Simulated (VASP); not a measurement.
## YbAl3: structure and properties in VASP

Wanted: the relaxed cell of YbAl3 and its properties. The steps: magnetic order: ferromagnetic, magnetic order: antiferromagnetic, q = (0, 0, 1/2), magnetic order: antiferromagnetic, q = (1/2, 1/2, 1/2), magnetic order: antiferromagnetic, q = (1/2, 1/2, 0), the orders side by side, relaxing cell and atoms (PBEsol + U), second relaxation, density, ELF and potential (PBEsol + U), bands along the symmetry lines (PBEsol + U), total and projected DOS (PBEsol + U), zone-centre phonons (PBEsol + U) and optical spectrum (PBEsol + U). The start is a computed cell from the Materials Project.

Method: PBEsol, DFT+U (Yb f 5 eV), spin-polarised from a ferromagnetic start; plane waves and PAW (Yb, Al), in the first sound run; inputs show where later runs differ, in VASP 6.6.1.

## Step 1: The structure

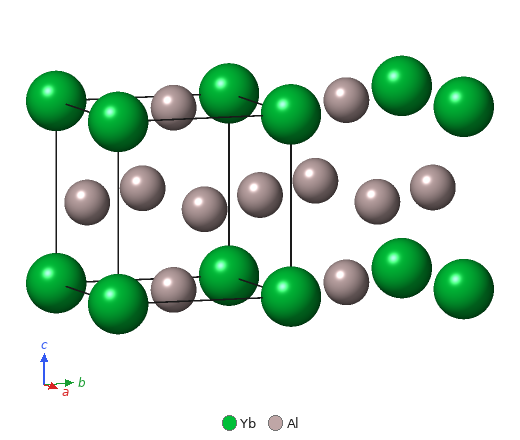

Start, viewed slightly off an axis; ytterbium green, aluminium light grey. 1×2×1 cells are drawn. Some periodic images of atoms are drawn too.

As a file:

```cif
data_structure
_symmetry_space_group_name_H-M 'P 1'
_symmetry_Int_Tables_number 1
_cell_length_a 4.2921
_cell_length_b 4.2921
_cell_length_c 4.2921
_cell_angle_alpha 90.000
_cell_angle_beta 90.000
_cell_angle_gamma 90.000
_cell_volume 79.07
loop_
_atom_site_label
_atom_site_type_symbol
_atom_site_fract_x
_atom_site_fract_y
_atom_site_fract_z
_atom_site_occupancy
Yb1 Yb 0.00000 0.00000 0.00000 1
Al2 Al 0.00000 0.50000 0.50000 1
Al3 Al 0.50000 0.50000 0.00000 1
Al4 Al 0.50000 0.00000 0.50000 1
```

## Step 2: Magnetic order: ferromagnetic

The properties of a magnet depend on its order, so a few collinear patterns are compared first on the cell as listed, beginning with all moments parallel. PBEsol restores the gradient expansion of exchange and is tuned for the cells of solids. A Hubbard U penalises fractional filling of the localised shell, which semilocal functionals favour.

The input, INCAR:

```
SYSTEM = YbAl3
PREC = Accurate
ENCUT = 450
EDIFF = 1E-06
NELM = 150
ISMEAR = 1
SIGMA = 0.2
LREAL = .FALSE.
ALGO = Normal
GGA = PS
NBANDS = 25
ISPIN = 2
MAGMOM = 1 0 0 0
LDAU = .TRUE.
LDAUTYPE = 2
LDAUL = 3 -1
LDAUU = 5 0
LDAUJ = 0 0
LDAUPRINT = 1
LASPH = .TRUE.
LMAXMIX = 6
AMIX = 0.2
BMIX = 1E-04
AMIX_MAG = 0.8
BMIX_MAG = 1E-04
LORBIT = 11
LWAVE = .FALSE.
LCHARG = .FALSE.
KPAR = 8
ISIF = 2
```

The input, POSCAR:

```
YbAl3
1.0
    4.2921000000      0.0000000000      0.0000000000
    0.0000000000      4.2921000000      0.0000000000
    0.0000000000      0.0000000000      4.2921000000
Yb Al
1 3
Direct
    0.0000000000      0.0000000000      0.0000000000
    0.0000000000      0.5000000000      0.5000000000
    0.5000000000      0.5000000000      0.0000000000
    0.5000000000      0.0000000000      0.5000000000
```

The input, KPOINTS:

```
Automatic mesh
0
Gamma
5 5 5
0 0 0
```

The projector-augmented-wave data sets are Yb and Al (PBE family, release 64).

Launch:

```bash
$ mpirun -np 8 vasp_std
```

The program printed:

```text
[banner, memory and clock lines left out]
running    8 mpi-ranks, on    1 nodes
 distrk:  each k-point on    1 cores,    8 groups
 distr:  one band on    1 cores,    1 groups

 POSCAR found type information on POSCAR YbAl
 POSCAR found :  2 types and       4 ions
|                                                                             |
|           W    W    AA    RRRRR   N    N  II  N    N   GGGG   !!!           |
|           W    W   A  A   R    R  NN   N  II  NN   N  G    G  !!!           |
|           W    W  A    A  R    R  N N  N  II  N N  N  G       !!!           |
|           W WW W  AAAAAA  RRRRR   N  N N  II  N  N N  G  GGG   !            |
|           WW  WW  A    A  R   R   N   NN  II  N   NN  G    G                |
|           W    W  A    A  R    R  N    N  II  N    N   GGGG   !!!           |
|                                                                             |
|     For optimal performance we recommend to set                             |
|       NCORE = 2 up to number-of-cores-per-socket                            |
|     NCORE specifies how many cores store one orbital (NPAR=cpu/NCORE).      |
|     This setting can greatly improve the performance of VASP for DFT.       |
|     The default, NCORE=1 might be grossly inefficient on modern             |
|     multi-core architectures or massively parallel machines. Do your        |
|     Unfortunately you need to use the default for GW and RPA                |
|     calculations (for HF NCORE is supported but not extensively tested      |
|     yet).                                                                   |
|                                                                             |

|                                                                             |
|               ----> ADVICE to this user running VASP <----                  |
|                                                                             |
|     You enforced a specific xc type in the INCAR file but a different       |
|     [... a line on the potential file left out ...]
|     I HOPE YOU KNOW WHAT YOU ARE DOING!                                     |
|                                                                             |

 LDA part: xc-table for (Slater+PW92), standard interpolation
 POSCAR, INCAR and KPOINTS ok, starting setup
 FFT: planning ... GRIDC
 FFT: planning ... GRID_SOFT
 FFT: planning ... GRID
 WAVECAR not read
 entering main loop
       N       E                     dE             d eps       ncg     rms          rms(c)
DAV:   1     0.151697970765E+03    0.15170E+03   -0.10511E+04  1472   0.697E+03
DAV:   2     0.640031856879E+01   -0.14530E+03   -0.13714E+03  1428   0.677E+02
DAV:   3    -0.132761435160E+02   -0.19676E+02   -0.19337E+02  1383   0.111E+02
DAV:   4    -0.166202978652E+02   -0.33442E+01   -0.33314E+01  1882   0.360E+01
DAV:   5    -0.168084435062E+02   -0.18815E+00   -0.18796E+00  1656   0.988E+00    0.323E+01
DAV:   6    -0.166586733562E+02    0.14977E+00   -0.14140E+00  1599   0.702E+01    0.250E+01
DAV:   7    -0.166628045212E+02   -0.41312E-02   -0.92239E-01  1488   0.562E+01    0.180E+01
DAV:   8    -0.165475955015E+02    0.11521E+00   -0.41301E-01  1792   0.362E+01    0.395E+00
DAV:   9    -0.165543752711E+02   -0.67798E-02   -0.77260E-02  1816   0.108E+01    0.245E+00
DAV:  10    -0.165458647423E+02    0.85105E-02   -0.41976E-02  1648   0.855E+00    0.598E-01
DAV:  11    -0.165463063433E+02   -0.44160E-03   -0.55379E-03  1744   0.565E-01    0.382E-01
DAV:  12    -0.165463439961E+02   -0.37653E-04   -0.36775E-04  1872   0.475E-01    0.252E-01
DAV:  13    -0.165463451047E+02   -0.11086E-05   -0.12123E-04  1856   0.260E-01    0.190E-01
DAV:  14    -0.165463488932E+02   -0.37885E-05   -0.26859E-05  1808   0.857E-02    0.653E-02
DAV:  15    -0.165463479607E+02    0.93242E-06   -0.13211E-05  1688   0.127E-01    0.425E-02
DAV:  16    -0.165463482472E+02   -0.28645E-06   -0.17145E-06  1014   0.441E-02
   1 F= -.16546348E+02 E0= -.16546062E+02  d E =-.858001E-03  mag=     0.0002
```

Wall time 16 s (8 MPI ranks of Intel Xeon 6975P-C (Granite Rapids), shared host); peak memory 1.7 GiB.

Lines that name or quote the potential files are left out of all logs, and their timing lines are given in words.

OUTCAR, selected parts (step 2):

```text
ion  position               nearest neighbor table
   1  0.000  0.000  0.000-   2 3.03   3 3.03   4 3.03   2 3.03   4 3.03   2 3.03   3 3.03   2 3.03
                             3 3.03   4 3.03   4 3.03   3 3.03
   2  0.000  0.500  0.500-   1 3.03   3 3.03   4 3.03   1 3.03   3 3.03   1 3.03   4 3.03   1 3.03
                             3 3.03   4 3.03   3 3.03   4 3.03
   3  0.500  0.500  0.000-   1 3.03   2 3.03   4 3.03   2 3.03   4 3.03   1 3.03   4 3.03   4 3.03
                             1 3.03   2 3.03   2 3.03   1 3.03
   4  0.500  0.000  0.500-   1 3.03   2 3.03   3 3.03   1 3.03   3 3.03   2 3.03   3 3.03   3 3.03
                             1 3.03   2 3.03   1 3.03   2 3.03

  LATTYP: Found a simple cubic cell.
 ALAT       =     4.2921000000

 Subroutine GETGRP returns: Found 48 space group operations
 (whereof 48 operations were pure point group operations)

The static configuration has the point symmetry O_h .

 Found     10 irreducible k-points:

   k-points           NKPTS =     10   k-points in BZ     NKDIM =     10   number of bands    NBANDS=     25

   dimension x,y,z NGX =    30 NGY =   30 NGZ =   30
   dimension x,y,z NGXF=    60 NGYF=   60 NGZF=   60

   ENCUT  =  450.0 eV  33.07 Ry    5.75 a.u.   7.42  7.42  7.42*2*pi/ulx,y,z

   NELECT =      33.0000    total number of electrons

 k-points in reciprocal lattice and weights: Automatic mesh
   0.00000000  0.00000000  0.00000000       0.008
   0.20000000  0.00000000  0.00000000       0.048
   0.40000000  0.00000000  0.00000000       0.048
   0.20000000  0.20000000  0.00000000       0.096
   0.40000000  0.20000000  0.00000000       0.192
   0.40000000  0.40000000  0.00000000       0.096
   0.20000000  0.20000000  0.20000000       0.064
   0.40000000  0.20000000  0.20000000       0.192
   0.40000000  0.40000000  0.20000000       0.192
   0.40000000  0.40000000  0.40000000       0.064

atom =   1  type =  1  l = 3

 onsite density matrix

spin component  1

  0.9778 -0.0000  0.0040  0.0000 -0.0000 -0.0000 -0.0000
 -0.0000  0.9713 -0.0000  0.0000  0.0000  0.0000  0.0000
  0.0040 -0.0000  0.9758  0.0000  0.0000  0.0000 -0.0000
  0.0000  0.0000  0.0000  0.9809  0.0000  0.0000  0.0000
 -0.0000  0.0000  0.0000  0.0000  0.9758  0.0000 -0.0040
 -0.0000  0.0000  0.0000  0.0000  0.0000  0.9727 -0.0000
 -0.0000  0.0000 -0.0000  0.0000 -0.0040 -0.0000  0.9778

spin component  2

 occupancies and eigenvectors

  o =  0.9713  v =  0.0000 -1.0000 -0.0000  0.0000  0.0000 -0.0000  0.0000  0.0000  0.0000  0.0000  0.0000  0.0000  0.0000  0.0000      0.0000  0.0000  0.0000  0.0000  0.0000  0.0000  0.0000  0.0000  0.0000  0.0000  0.0000  0.0000  0.0000  0.0000
  o =  0.9713  v =  0.0000  0.0000  0.0000  0.0000  0.0000  0.0000  0.0000  0.0000 -1.0000 -0.0000 -0.0000 -0.0000  0.0000 -0.0000      0.0000  0.0000  0.0000  0.0000  0.0000  0.0000  0.0000  0.0000  0.0000  0.0000  0.0000  0.0000  0.0000  0.0000
  o =  0.9727  v =  0.0000  0.0000 -0.0000 -0.0000 -0.1756 -0.9750 -0.1361  0.0000  0.0000  0.0000  0.0000  0.0000  0.0000  0.0000      0.0000  0.0000  0.0000  0.0000  0.0000  0.0000  0.0000  0.0000  0.0000  0.0000  0.0000  0.0000  0.0000  0.0000
  o =  0.9727  v =  0.6124  0.0000 -0.7906 -0.0000  0.0000  0.0000  0.0000  0.0000  0.0000  0.0000  0.0000  0.0000  0.0000  0.0000      0.0000  0.0000  0.0000  0.0000  0.0000  0.0000  0.0000  0.0000  0.0000  0.0000  0.0000  0.0000  0.0000  0.0000
  o =  0.9727  v =  0.0000 -0.0000  0.0000 -0.0000 -0.7708  0.2222 -0.5971  0.0000  0.0000  0.0000  0.0000  0.0000  0.0000  0.0000      0.0000  0.0000  0.0000  0.0000  0.0000  0.0000  0.0000  0.0000  0.0000  0.0000  0.0000  0.0000  0.0000  0.0000
  o =  0.9727  v =  0.0000  0.0000  0.0000  0.0000  0.0000  0.0000  0.0000  0.0000  0.0000 -0.0000 -0.0000 -0.2459 -0.9504 -0.1905      0.0000  0.0000  0.0000  0.0000  0.0000  0.0000  0.0000  0.0000  0.0000  0.0000  0.0000  0.0000  0.0000  0.0000
  o =  0.9727  v =  0.0000  0.0000  0.0000  0.0000  0.0000  0.0000  0.0000  0.6124  0.0000 -0.7906 -0.0000  0.0000  0.0000  0.0000      0.0000  0.0000  0.0000  0.0000  0.0000  0.0000  0.0000  0.0000  0.0000  0.0000  0.0000  0.0000  0.0000  0.0000
  o =  0.9727  v =  0.0000  0.0000  0.0000  0.0000  0.0000  0.0000  0.0000  0.0000  0.0000  0.0000 -0.0000 -0.7513  0.3111 -0.5820      0.0000  0.0000  0.0000  0.0000  0.0000  0.0000  0.0000  0.0000  0.0000  0.0000  0.0000  0.0000  0.0000  0.0000
  o =  0.9809  v =  0.0000 -0.0000  0.0000 -0.9890 -0.0906  0.0000  0.1170  0.0000  0.0000  0.0000  0.0000  0.0000  0.0000  0.0000      0.0000  0.0000  0.0000  0.0000  0.0000  0.0000  0.0000  0.0000  0.0000  0.0000  0.0000  0.0000  0.0000  0.0000
  o =  0.9809  v = -0.7906  0.0000 -0.6124 -0.0000  0.0000  0.0000  0.0000  0.0000  0.0000  0.0000  0.0000  0.0000  0.0000  0.0000      0.0000  0.0000  0.0000  0.0000  0.0000  0.0000  0.0000  0.0000  0.0000  0.0000  0.0000  0.0000  0.0000  0.0000
  o =  0.9809  v =  0.0000 -0.0000  0.0000  0.1480 -0.6056  0.0000  0.7819  0.0000  0.0000  0.0000  0.0000  0.0000  0.0000  0.0000      0.0000  0.0000  0.0000  0.0000  0.0000  0.0000  0.0000  0.0000  0.0000  0.0000  0.0000  0.0000  0.0000  0.0000
  o =  0.9809  v =  0.0000  0.0000  0.0000  0.0000  0.0000  0.0000  0.0000  0.0000  0.0000  0.0000 -0.9870 -0.0986  0.0000  0.1273      0.0000  0.0000  0.0000  0.0000  0.0000  0.0000  0.0000  0.0000  0.0000  0.0000  0.0000  0.0000  0.0000  0.0000
  o =  0.9809  v =  0.0000  0.0000  0.0000  0.0000  0.0000  0.0000  0.0000 -0.7906  0.0000 -0.6124 -0.0000  0.0000  0.0000  0.0000      0.0000  0.0000  0.0000  0.0000  0.0000  0.0000  0.0000  0.0000  0.0000  0.0000  0.0000  0.0000  0.0000  0.0000
  o =  0.9809  v =  0.0000  0.0000  0.0000  0.0000  0.0000  0.0000  0.0000  0.0000  0.0000  0.0000  0.1610 -0.6044  0.0000  0.7803      0.0000  0.0000  0.0000  0.0000  0.0000  0.0000  0.0000  0.0000  0.0000  0.0000  0.0000  0.0000  0.0000  0.0000

 average (electrostatic) potential at core
       1 -29.9276       2 -74.7817       3 -74.7817       4 -74.7817

 E-fermi :   5.1688

 spin component 1
 k-point     1 :       0.0000    0.0000    0.0000
  band No.  band energies     occupation
    ...
     13       4.1498      1.00000
     14       4.2162      1.00000
     15       4.5558      1.00006
     16       4.5558      1.00006
     17       4.5558      1.00006
     18       6.8837     -0.00000
     19       8.2009     -0.00000
     20       8.2009     -0.00000
     21       8.2009     -0.00000
     22      10.0358      0.00000
    ...

 k-point     2 :       0.2000    0.0000    0.0000
  band No.  band energies     occupation
    ...
     12       4.1545      1.00000
     13       4.1615      1.00000
     14       4.2103      1.00000
     15       4.4904      1.00001
     16       4.4904      1.00001
     17       5.1790      0.45663
     18       7.4430     -0.00000
     19       7.4430     -0.00000
     20       8.0549     -0.00000
     21       8.2875     -0.00000
    ...

 k-point     3 :       0.4000    0.0000    0.0000
  band No.  band energies     occupation
    ...
     12       4.1564      1.00000
     13       4.2012      1.00000
     14       4.2839      1.00000
     15       4.2839      1.00000
     16       4.3077      1.00000
     17       6.1737     -0.00000
     18       6.6416     -0.00000
     19       6.9104     -0.00000
     20       6.9104     -0.00000
     21       8.8181     -0.00000
    ...

 k-point     4 :       0.2000    0.2000    0.0000
  band No.  band energies     occupation
    ...
     12       4.1606      1.00000
     13       4.1624      1.00000
     14       4.2012      1.00000
     15       4.5093      1.00002
     16       4.5205      1.00002
     17       5.9993     -0.00000
     18       6.5334     -0.00000
     19       6.6974     -0.00000
     20       8.9831     -0.00000
     21       9.1437     -0.00000
    ...

 k-point     5 :       0.4000    0.2000    0.0000
  band No.  band energies     occupation
    ...
     12       4.1650      1.00000
     13       4.1801      1.00000
     14       4.2005      1.00000
     15       4.2603      1.00000
     16       4.4579      1.00000
     17       6.0140     -0.00000
     18       6.2134     -0.00000
     19       7.3571     -0.00000
     20       8.1871     -0.00000
     21       9.0967     -0.00000
    ...

 k-point     6 :       0.4000    0.4000    0.0000
  band No.  band energies     occupation
    ...
     12       4.1973      1.00000
     13       4.1989      1.00000
     14       4.2050      1.00000
     15       4.2109      1.00000
     16       5.0111      0.98694
     17       5.5610     -0.00905
     18       6.7570     -0.00000
     19       7.4110     -0.00000
     20       8.0003     -0.00000
     21       8.4780     -0.00000
    ...

  Total       -1.9466919     -1.9466919     -1.9466919     -0.0000000     -0.0000000     -0.0000000
  in kB      -39.4455770    -39.4455770    -39.4455770     -0.0000000     -0.0000000     -0.0000000
  external PRESSURE =     -39.4455770 kB  Pullay stress =       0.0000000 kB

  energy-cutoff  :      450.00
  volume of cell :       79.07
      direct lattice vectors                 reciprocal lattice vectors
     4.292100000  0.000000000  0.000000000     0.232986184  0.000000000  0.000000000
     0.000000000  4.292100000  0.000000000     0.000000000  0.232986184  0.000000000
     0.000000000  0.000000000  4.292100000     0.000000000  0.000000000  0.232986184

 POSITION                                       TOTAL-FORCE (eV/Angst)
 -----------------------------------------------------------------------------------
      0.00000      0.00000      0.00000         0.000000      0.000000      0.000000
      0.00000      2.14605      2.14605         0.000000      0.000000      0.000000
      2.14605      2.14605      0.00000         0.000000      0.000000      0.000000
      2.14605      0.00000      2.14605         0.000000      0.000000      0.000000
 -----------------------------------------------------------------------------------
    total drift:                                0.000000      0.000000     -0.000000

  FREE ENERGIE OF THE ION-ELECTRON SYSTEM (eV)
  ---------------------------------------------------
  free  energy   TOTEN  =       -16.5463482472 eV

  energy  without entropy=      -16.5454902460  energy(sigma->0) =      -16.54606225

 total charge
# of ion       s       p       d       f       tot
--------------------------------------------------
    1        2.139   6.080   0.542  13.655  22.416
    2        0.434   0.331   0.000   0.000   0.765
    3        0.434   0.331   0.000   0.000   0.765
    4        0.434   0.331   0.000   0.000   0.765
--------------------------------------------------
tot          3.440   7.073   0.542  13.655  24.710

 magnetization (x)
# of ion       s       p       d       f       tot
--------------------------------------------------
    1       -0.000   0.000   0.000  -0.000   0.000
    2       -0.000  -0.000   0.000   0.000  -0.000
    3       -0.000  -0.000   0.000   0.000  -0.000
    4       -0.000  -0.000   0.000   0.000  -0.000
--------------------------------------------------
tot         -0.000   0.000   0.000  -0.000   0.000

[... 6 further parts left out ...]
```

The k-mesh is coarse for a metal. DFT+U on an f shell has many metastable occupations, and no search among them was made. The PAW data sets were made with PBE, which is usual practice but a small mismatch for other functionals. At this level the cell is under a tension of 3.9 GPa, so at these settings it is away from equilibrium.

Numbers from this step:

```
SCF cycles              : 16
electrons               : 33
bands                   : 25
irreducible k-points    : 10
symmetry operations     : 48
free energy (TOTEN)     : -16.55 eV
energy at zero smearing : -16.55 eV
Fermi energy            : 5.169 eV
pressure                : -3.945 GPa
metallic                : yes
```

The spin moment in the PAW sphere vanishes on all atoms.

The moments fall under 0.1 μB, and the mesh shows no gap.

[end of part 1 of 11]

[Lines on the potential files, build, host, timing and source positions are cut from VASP's logs without a mark.]

[Logs are printed without paths, hosts, clocks, repeated set-up lines and the standing remarks that a program may print on its own settings, such as how far it seeks lower states.]

[Hosts, paths, dates, database ids (printed as entryN), source tags and the programs' standing remarks are cut or masked in the printed files.]

[A measured line is paired with the nearest computed mode of its activity, which favours agreement.]

[In band tables of VASP the shares of atoms and orbitals are scaled to a sum of 1 inside the atoms' spheres.]
